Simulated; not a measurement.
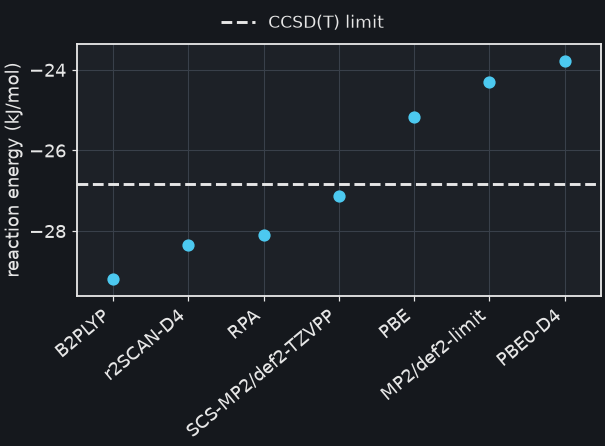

Electronic reaction energy of Si₂PNH₆ ([SiH3]N1[SiH2]P1) + SiH₂SO (O[Si]S) [singlet] → Si₂H₄SO ([SiH3]O[Si]S) [singlet] + SiPNH₄ (N1[SiH2]P1) (SMILES in brackets) at several levels (functionals in def2-TZVPP unless a basis is named), isolated molecules at PBE0-D4 triple-zeta geometries, minima by their frequencies, no zero-point or thermal terms. The line is frozen-core CCSD(T) at the basis limit (MP2 extrapolated from triple and quadruple zeta, plus CCSD(T) less MP2 in a smaller set). B2PLYP and RPA hold a correlation term that converges slowly with the basis, so part of the distance to the limit is basis error. No dispersion term is added to B2PLYP and PBE. The distance of SCS-MP2/def2-TZVPP to the limit includes basis error.

Question: What do zero-point energy and temperature add?

Answer: Zero-point change 0.9 kJ/mol; at 298.15 K and 1 bar the CCSD(T) limit plus thermal terms gives an enthalpy of reaction of −26.0 and a free energy of −26.7 kJ/mol (harmonic PBE0-D4 modes, ideal gas).

Question: Which level comes closest to the line (CCSD(T) limit), and which misses most?

Answer: Closest SCS-MP2/def2-TZVPP (−27.1 kJ/mol), against −26.8 kJ/mol; farthest PBE0-D4 (−23.8 kJ/mol).

Note: one conformer of each flexible molecule.
